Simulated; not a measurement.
# Run report: CH5ClSn, geometry relaxation

System: CH5ClSn.
Method: RKS BHLYP-D4/def2-SVP.

The input holds or restrains some coordinates. It belongs to a series of runs on one base structure; here: pulled along the bonds that form and break, towards end B. Figures and captions count atoms from 1; the log counts them from 0 in places.

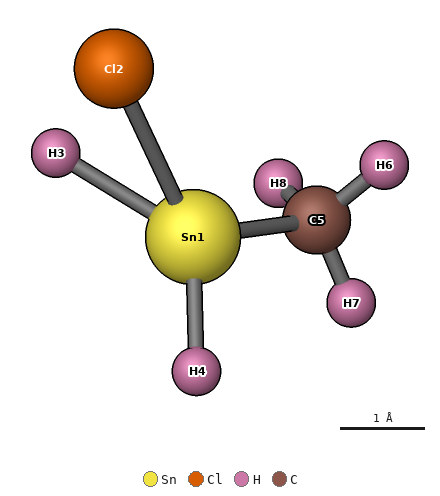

Figure 1. The structure as given in the input (ball-and-stick view, seen at a tilt; atoms are numbered from 1 in the order of the input). Sticks mark near contacts. Bond lengths as drawn: Cl–Sn 2.61 Å, C–H 1.11 Å, C–Sn 2.15 Å and H–Sn 1.74 to 1.94 Å.

Input file
```yaml
crystal:
  periodic: [false, false, false]
  atoms:
    - { symbol: Sn, position_ang: [0.0, 0.0, 0.0] }
    - { symbol: Cl, position_ang: [1.5152, 0.0, 2.1251] }
    - { symbol: H, position_ang: [1.9164, 0.0, 0.3021] }
    - { symbol: H, position_ang: [-0.8195, 1.4198, -0.5794] }
    - { symbol: C, position_ang: [-1.0126, -1.7544, -0.716] }
    - { symbol: H, position_ang: [-1.5123, -2.2661, 0.1329] }
    - { symbol: H, position_ang: [-1.7727, -1.4617, -1.4701] }
    - { symbol: H, position_ang: [-0.2768, -2.4431, -1.1811] }
basis:
  gaussian: { orbitals: def2-SVP }
hamiltonian:
  xc: { name: BHLYP }
  dispersion: d4
relax:
  f_tol: 0.15
  max_steps: 25
  restrain:
    - { distance: [1, 2], at: 1.37, k: 30.0 }
    - { distance: [0, 1], at: 3.61, k: 30.0 }
    - { distance: [0, 2], at: 2.94, k: 30.0 }
output:
  orbitals: {}
```

Hardware: 1 thread of Arm Neoverse V1, 24 GiB of memory available, shared host.

Run as:
```bash
dft run input.yaml --threads 1 --pin off --max-ram 2048MiB --backend cpu --events-out ev --progress --plain --runs-dir out
```

Log
```
The last accepted step is kept in [file] (removed where the run ends without a failure and the disk answers)
Engine: dft, aarch64-unknown-linux-gnu
Functional definition: BHLYP
  parameter a = 0.5
  exchange = (1 - a)*b88_x + a*exact_x
  correlation = lyp_c
981 factors; integrals over basis functions are off by at most 3.7e-4 eV
mean field evaluation 1: about -19459.4154 eV, gradient 3.6e1 eV
mean field evaluation 2: about -19459.4791 eV, gradient 3.5e1 eV
mean field evaluation 4: about -19462.9095 eV, gradient 1.1e0 eV
mean field evaluation 8: about -19462.9652 eV, gradient 4.6e-2 eV
mean field evaluation 16: about -19462.9653 eV, gradient 7.9e-5 eV
mean field -19462.96526551 eV, -715.2507810356 hartree, gradient 7.9e-5 eV, S^2 0.000000; 0 other end points of the search recorded, 0 dependent functions left out
the calculation of the forces begins
reference -19462.96543503 eV, -715.2507872655 hartree; 25, 25 occupied and 58, 58 virtual orbitals, 981 factors
relax step   1: F+E_penalty+E_count = -19463.17126438 eV  Δ(F+E_penalty+E_count) = +0.000e0 eV  max|allowed force component| = 3.423e0 eV/Å  E_restraint = 33.69885146 eV  max|allowed force component, restraints' pulls added| = 4.363e1 eV/Å  Δτ_max = 0.0000 Å  (27 SCF iters, accepted)
  distance Cl 1 - H 2 = 1.8666 Å
  distance Sn 0 - Cl 1 = 2.6100 Å
  distance Sn 0 - H 2 = 1.9401 Å
these checks for a lower state are left out or cut short: starts, cluster_reference, orbital_swaps, neighbouring_geometries, increment
981 factors; integrals over basis functions are off by at most 4.9e-4 eV
mean field -19461.93342355 eV, -715.2128615431 hartree, gradient 1.6e-5 eV, S^2 0.000000; 0 other end points of the search recorded, 0 dependent functions left out
[... from here on the field's lines of each further geometry are left out, up to the last ...]
relax step   2: F+E_penalty+E_count = -19462.15066550 eV  Δ(F+E_penalty+E_count) = +1.021e0 eV  max|allowed force component| = 5.684e0 eV/Å  E_restraint = 19.15804532 eV  max|allowed force component, restraints' pulls added| = 2.897e1 eV/Å  Δτ_max = 0.1950 Å  (42 SCF iters, accepted)
relax step   3: F+E_penalty+E_count = -19461.37499498 eV  Δ(F+E_penalty+E_count) = +7.757e-1 eV  max|allowed force component| = 6.494e0 eV/Å  E_restraint = 7.91870954 eV  max|allowed force component, restraints' pulls added| = 1.553e1 eV/Å  Δτ_max = 0.1949 Å  (42 SCF iters, accepted)
relax step   4: F+E_penalty+E_count = -19461.71805694 eV  Δ(F+E_penalty+E_count) = -3.431e-1 eV  max|allowed force component| = 6.434e0 eV/Å  E_restraint = 1.46417324 eV  max|allowed force component, restraints' pulls added| = 8.610e0 eV/Å  Δτ_max = 0.1949 Å  (35 SCF iters, accepted)
relax step   5: F+E_penalty+E_count = -19463.14727410 eV  Δ(F+E_penalty+E_count) = -1.429e0 eV  max|allowed force component| = 4.580e0 eV/Å  E_restraint = 0.06468708 eV  max|allowed force component, restraints' pulls added| = 3.386e0 eV/Å  Δτ_max = 0.1944 Å  (32 SCF iters, accepted)
relax step   6: F+E_penalty+E_count = -19463.97647469 eV  Δ(F+E_penalty+E_count) = -8.292e-1 eV  max|allowed force component| = 1.893e0 eV/Å  E_restraint = 0.00882525 eV  max|allowed force component, restraints' pulls added| = 1.764e0 eV/Å  Δτ_max = 0.1946 Å  (32 SCF iters, accepted)
relax step   7: F+E_penalty+E_count = -19464.32598174 eV  Δ(F+E_penalty+E_count) = -3.495e-1 eV  max|allowed force component| = 1.427e0 eV/Å  E_restraint = 0.03237732 eV  max|allowed force component, restraints' pulls added| = 1.060e0 eV/Å  Δτ_max = 0.1949 Å  (32 SCF iters, accepted)
relax step   8: F+E_penalty+E_count = -19464.45261923 eV  Δ(F+E_penalty+E_count) = -1.266e-1 eV  max|allowed force component| = 1.316e0 eV/Å  E_restraint = 0.02408562 eV  max|allowed force component, restraints' pulls added| = 5.415e-1 eV/Å  Δτ_max = 0.2000 Å  (31 SCF iters, accepted)
relax step   9: F+E_penalty+E_count = -19464.50120376 eV  Δ(F+E_penalty+E_count) = -4.858e-2 eV  max|allowed force component| = 1.276e0 eV/Å  E_restraint = 0.02618652 eV  max|allowed force component, restraints' pulls added| = 1.596e-1 eV/Å  Δτ_max = 0.1785 Å  (31 SCF iters, accepted)
the calculation of the forces begins
reference -19464.30087994 eV, -715.2998639608 hartree; 25, 25 occupied and 58, 58 virtual orbitals, 981 factors
relax step  10: F+E_penalty+E_count = -19464.50468760 eV  Δ(F+E_penalty+E_count) = -3.484e-3 eV  max|allowed force component| = 1.282e0 eV/Å  E_restraint = 0.02659234 eV  max|allowed force component, restraints' pulls added| = 7.134e-2 eV/Å  Δτ_max = 0.0401 Å  (31 SCF iters, accepted)
  distance Cl 1 - H 2 = 1.3283 Å
  distance Sn 0 - Cl 1 = 3.6048 Å
  distance Sn 0 - H 2 = 2.9422 Å
981 factors; integrals over basis functions are off by at most 1.1e-3 eV
mean field evaluation 96: about -19464.3007 eV, gradient 1.8e-3 eV
```

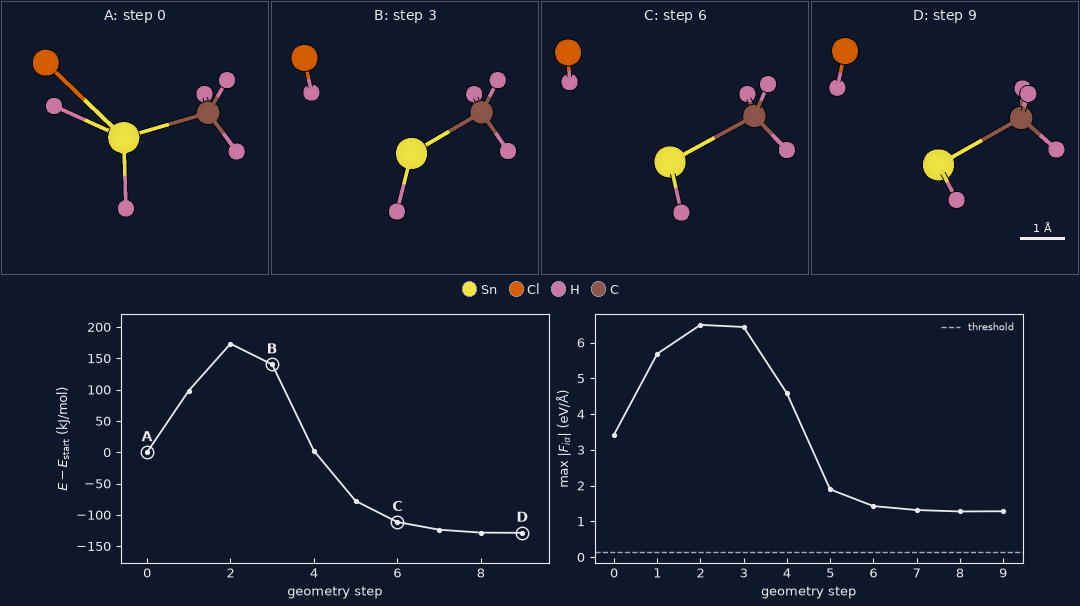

Figure 2. Frames of the restrained relaxation (ball-and-stick view, seen at a tilt) above the curves, on which the letters mark them (the first geometry is step 0 here and step 1 in the log).

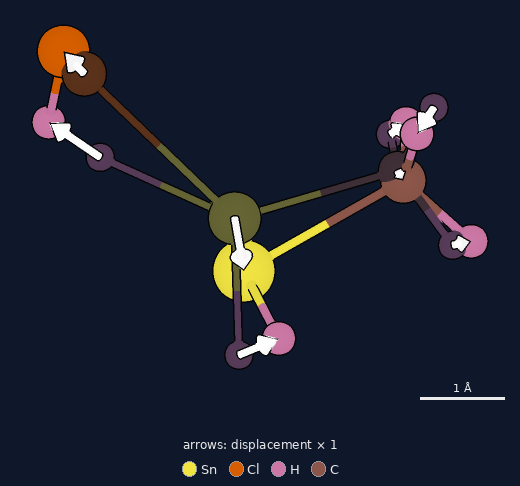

Figure 3. Start (faint) and end (solid) with the displacements as white arrows, at true length (ball-and-stick view, seen at a tilt). The two geometries are laid on each other by the best rigid fit. The atom that moves furthest after the best rigid fit is Sn1 (0.89 Å). Largest moves by element: Sn 0.89 Å, H 0.83 Å, Cl 0.41 Å, C 0.15 Å. Among the contacts that change: Sn1–H3 1.940 → 2.942 Å, Sn1–Cl2 2.610 → 3.605 Å, Cl2–H3 1.867 → 1.328 Å, Sn1–C5 2.148 → 2.196 Å. New bonds form: Cl2–H3 (1.87 → 1.33 Å). Bonds break: Sn1–Cl2 (2.61 → 3.60 Å), Sn1–H3 (1.94 → 2.94 Å). Among the angles that change: H4–Sn1–C5 109.5° → 93.9°, Sn1–C5–H8 109.5° → 112.3°. After 9 geometry steps the energy has fallen by 128.7 kJ/mol. Largest force component: 3.4 eV/Å at the start, 1.3 eV/Å at the end. (Atoms are counted from 1 in the order of the input.)

```
mean field -19464.30070879 eV, -715.2998576712 hartree, gradient 2.6e-5 eV, S^2 0.000000; 1 other end points of the search recorded, 0 dependent functions left out
the calculation of the forces begins
reference -19464.30087994 eV, -715.2998639608 hartree; 25, 25 occupied and 58, 58 virtual orbitals, 981 factors
Total energy: -19464.50485875 eV, -715.3073600437 hartree
Atom 0 at     0.056552     0.154976    -0.878752 Å, force     0.100431    -0.007263     0.063556 eV/Å
Atom 1 at     1.928382    -0.153141     2.186557 Å, force     0.305896     0.310216    -1.282156 eV/Å
Atom 2 at     2.347468     0.166586     0.967358 Å, force    -0.343404    -0.295644     1.189008 eV/Å
Atom 3 at    -1.309633     1.140589    -0.339604 Å, force    -0.026293    -0.017760     0.009121 eV/Å
Atom 4 at    -1.084506    -1.720746    -0.835903 Å, force    -0.004513     0.052927    -0.039065 eV/Å
Atom 5 at    -1.535670    -1.850791     0.150350 Å, force    -0.038911    -0.028081     0.052128 eV/Å
Atom 6 at    -1.899468    -1.655461    -1.565323 Å, force    -0.012672    -0.008678     0.010420 eV/Å
Atom 7 at    -0.465426    -2.587513    -1.071181 Å, force     0.019466    -0.005717    -0.003014 eV/Å
Dipole moment:     0.113751    -0.045917    -0.212180 e Å
```

Trajectory as extended XYZ (Å, eV, eV/Å), 10 frames, from step=1 to step=10
```
8
Properties=species:S:1:pos:R:3:forces:R:3 step=1 energy=-19463.17126
Sn    0.0000    0.0000    0.0000    3.4231   0.2739  -0.9215
Cl    1.5152    0.0000    2.1251   -1.2016  -0.0100   1.8480
H     1.9164    0.0000    0.3021   -1.8056   0.0498  -2.3652
H    -0.8195    1.4198   -0.5794   -0.0841  -0.1375   0.7660
C    -1.0126   -1.7544   -0.7160   -0.5947  -0.7235   0.4218
H    -1.5123   -2.2661    0.1329    0.1806   0.1064  -0.6169
H    -1.7727   -1.4617   -1.4701    0.4170  -0.0535   0.4837
H    -0.2768   -2.4431   -1.1811   -0.3347   0.4944   0.3840
8
Properties=species:S:1:pos:R:3:forces:R:3 step=2 energy=-19462.15067
Sn   -0.1578    0.0024   -0.1145    5.6838   0.2358  -0.0472
Cl    1.5929    0.0000    2.1586   -0.5848  -0.0133   0.2920
H     2.0051    0.0003    0.3797   -2.2960   0.0497  -0.6770
H    -0.8226    1.4225   -0.5771   -1.2219   1.0900   0.3134
C    -1.0184   -1.7613   -0.7165   -1.5105  -1.4626  -0.0702
H    -1.5121   -2.2663    0.1308    0.0058  -0.0500  -0.5010
H    -1.7714   -1.4622   -1.4682    0.1322  -0.3819   0.2944
H    -0.2780   -2.4409   -1.1793   -0.2087   0.5322   0.3956
8
Properties=species:S:1:pos:R:3:forces:R:3 step=3 energy=-19461.37499
Sn   -0.2975    0.0051   -0.2504    6.4942   0.4293   0.3032
Cl    1.7001   -0.0005    2.1658    0.7288  -0.0198  -1.5374
H     2.0805    0.0003    0.5127   -1.9757   0.0395   1.9298
H    -0.8420    1.4412   -0.5778   -2.3240   2.2931  -0.1156
C    -1.0357   -1.7778   -0.7207   -2.2049  -2.1404  -0.6354
H    -1.5145   -2.2690    0.1286   -0.2570  -0.2520  -0.2632
H    -1.7743   -1.4684   -1.4684   -0.3483  -0.8606  -0.0711
H    -0.2789   -2.4366   -1.1761   -0.1131   0.5110   0.3898
8
Properties=species:S:1:pos:R:3:forces:R:3 step=4 energy=-19461.71806
Sn   -0.3870    0.0163   -0.4002    6.4340   0.7118   0.5167
Cl    1.8348   -0.0014    2.1524    0.9786  -0.0169  -2.5894
H     2.1456    0.0004    0.6963   -1.2724   0.0267   2.9755
H    -0.8908    1.4845   -0.5824   -2.7175   2.4751  -0.1047
C    -1.0709   -1.8080   -0.7334   -1.9310  -2.0168  -0.6125
H    -1.5234   -2.2769    0.1283   -0.5092  -0.4038  -0.0075
H    -1.7904   -1.4898   -1.4767   -0.8474  -1.1731  -0.4934
H    -0.2803   -2.4304   -1.1709   -0.1351   0.3969   0.3153
8
Properties=species:S:1:pos:R:3:forces:R:3 step=5 energy=-19463.14727
Sn   -0.3218    0.0635   -0.5626    4.5803   0.2853  -0.0267
Cl    1.9664   -0.0041    2.1693    0.2813  -0.0151  -0.8513
H     2.2304    0.0002    0.8713   -0.3756   0.0232   0.9599
H    -1.0158    1.5451   -0.5763   -2.1900   1.1381   0.2255
C    -1.1267   -1.8354   -0.7512   -0.7517  -0.3389  -0.0679
H    -1.5537   -2.2931    0.1286   -0.4678  -0.2718   0.0858
H    -1.8460   -1.5613   -1.5083   -0.7994  -0.9393  -0.4602
H    -0.2949   -2.4204   -1.1574   -0.2771   0.1185   0.1350
8
Properties=species:S:1:pos:R:3:forces:R:3 step=6 energy=-19463.97647
Sn   -0.1638    0.1179   -0.6622    1.8931   0.0267  -0.0239
Cl    2.0068   -0.0064    2.2251    0.3472  -0.0066  -1.6052
H     2.3071    0.0009    0.9114   -0.4313   0.0173   1.5980
H    -1.1482    1.5358   -0.5543   -1.0126  -0.0455   0.1954
C    -1.1607   -1.8233   -0.7550    0.2103   0.6460  -0.1808
H    -1.5853   -2.2925    0.1265   -0.2551   0.0363   0.1018
H    -1.8932   -1.6229   -1.5334   -0.4162  -0.5522  -0.1255
H    -0.3248   -2.4150   -1.1446   -0.3353  -0.1221   0.0402
8
Properties=species:S:1:pos:R:3:forces:R:3 step=7 energy=-19464.32598
Sn   -0.0233    0.1378   -0.7513   -0.0271   0.2563   0.1767
Cl    2.0170   -0.0125    2.2474    0.3257   0.0130  -1.4269
H     2.3874    0.0133    0.9657   -0.3776  -0.0044   1.3789
H    -1.2903    1.4093   -0.5116    0.0755  -0.5165   0.0178
C    -1.1628   -1.7730   -0.7754    0.6217   0.3632  -0.4227
H    -1.5877   -2.1858    0.1409   -0.0976   0.2010   0.0330
H    -1.9238   -1.6472   -1.5531   -0.1463  -0.1998   0.1444
H    -0.3788   -2.4475   -1.1492   -0.3745  -0.1127   0.0987
8
Properties=species:S:1:pos:R:3:forces:R:3 step=8 energy=-19464.45262
Sn    0.0236    0.1018   -0.7637    0.3167   0.2459   0.0086
Cl    2.0187   -0.0234    2.2480    0.3143   0.1107  -1.3161
H     2.3988    0.1030    0.9791   -0.3633  -0.1086   1.2754
H    -1.2910    1.2252   -0.4334   -0.1578  -0.0210   0.0687
C    -1.1493   -1.7358   -0.8257    0.2371  -0.1139  -0.1800
H    -1.5841   -2.0220    0.1351   -0.0931   0.0742  -0.0095
H    -1.9350   -1.6475   -1.5825   -0.1039  -0.0172   0.1095
H    -0.4440   -2.5068   -1.1435   -0.1500  -0.1702   0.0433
8
Properties=species:S:1:pos:R:3:forces:R:3 step=9 energy=-19464.50120
Sn    0.0654    0.1657   -0.8708   -0.1483  -0.0790   0.1254
Cl    1.9547   -0.1769    2.1832    0.2911   0.3641  -1.2756
H     2.3576    0.1910    0.9720   -0.3266  -0.3481   1.1869
H    -1.3230    1.1492   -0.3503    0.0864  -0.0530  -0.0229
C    -1.0908   -1.7148   -0.8328    0.0192  -0.1029   0.0433
H    -1.5710   -1.8676    0.1412    0.0436   0.1043  -0.0455
H    -1.8913   -1.6670   -1.5816    0.0430   0.0382   0.0177
H    -0.4638   -2.5851   -1.0473   -0.0084   0.0764  -0.0293
8
Properties=species:S:1:pos:R:3:forces:R:3 step=10 energy=-19464.50469
Sn    0.0566    0.1550   -0.8788    0.1004  -0.0073   0.0636
Cl    1.9284   -0.1531    2.1866    0.3059   0.3102  -1.2822
H     2.3475    0.1666    0.9674   -0.3434  -0.2956   1.1890
H    -1.3096    1.1406   -0.3396   -0.0263  -0.0178   0.0091
C    -1.0845   -1.7207   -0.8359   -0.0045   0.0529  -0.0391
H    -1.5357   -1.8508    0.1504   -0.0389  -0.0281   0.0521
H    -1.8995   -1.6555   -1.5653   -0.0127  -0.0087   0.0104
H    -0.4654   -2.5875   -1.0712    0.0195  -0.0057  -0.0030
```

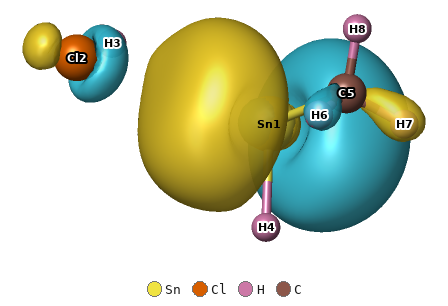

Figure 4. The LUMO at ±0.1 Å⁻³ᐟ² (yellow and cyan are the two phases), seen at a tilt. Its weight (Hirshfeld) is mainly on Sn1 (80 %). Its energy is −1.70 eV.

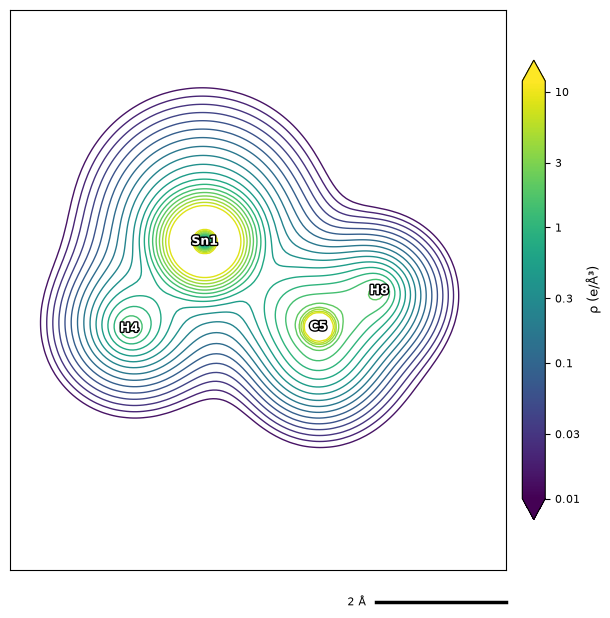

Figure 5. Electron density on the plane of atoms H4, Sn1 and C5. Atoms in the plane: Sn, H and C. C–Sn (2.20 Å): ρ is about 0.63 e/Å³ halfway. C–H (1.09 Å): ρ at the midpoint is about 1.9 e/Å³. Sn–H (1.77 Å): ρ is about 0.97 e/Å³ halfway, with its minimum of 0.66 e/Å³ about 1.1 Å from Sn.

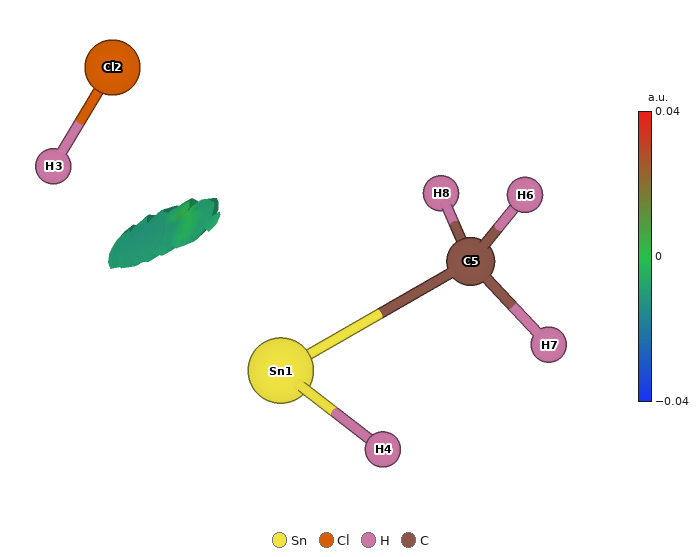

Figure 6. Non-covalent interaction (NCI) plot: the surface where the reduced density gradient is 0.4, for densities under 0.05 a.u., coloured by sign(λ₂)ρ; seen at a tilt.

Summary

```csv
quantity,value
outcome,converged under the restraints of the input
total energy,−19464.5049 eV
mean-field energy,−19464.3009 eV
"largest force (length of the vector) at the end, held atoms and coordinates included",1.354 eV/Å
wall time,42 s
peak memory,0.17 GiB
```
